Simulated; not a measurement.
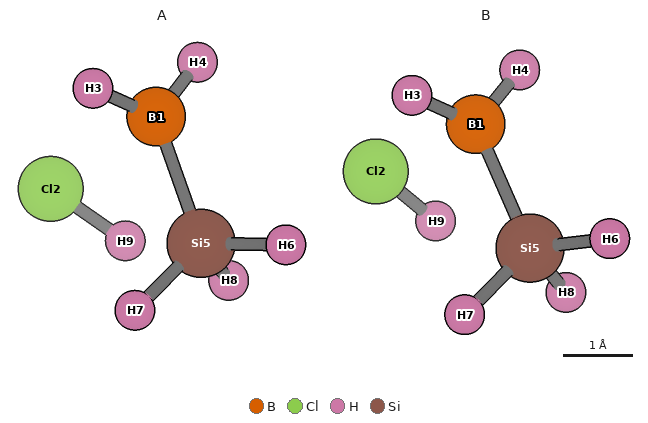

Two geometries of BSiH$_{6}$Cl, drawn at one scale. One is the start of a relaxation, the other its converged end. A ball-and-stick model, seen from a free direction.

These are results of RKS B3LYP-D4/def2-SVP, not measurements. (no spin polarisation; force threshold 0.03 eV/Å; at most 50 steps)

Question: Which of the two is the end point?

Answer: Structure B is the relaxed one. The run was meant to prepare an end point of a later path (reaction) calculation, from a guessed geometry; whether the relaxed structure still is that end point isn't judged here. The atom that moves furthest after the best rigid fit is H9 (0.54 Å). Largest moves by element: H 0.54 Å, Cl 0.45 Å, B 0.21 Å, Si 0.13 Å. Among the contacts that change: B1–Cl2 3.055 → 2.480 Å, B1–Si5 1.973 → 2.019 Å, Cl2–H9 1.337 → 1.296 Å. Over 8 geometry steps the energy falls by 3.06 kcal/mol. The largest force component goes from 0.98 to 0.027 eV/Å.

Timing: the B3LYP-D4/def2-SVP relaxation behind this (9 atoms in its input) took 26 s of wall time on one thread of Arm Neoverse V2, with a peak memory of 0.15 GiB. The host was shared with other jobs. The program was a development build.
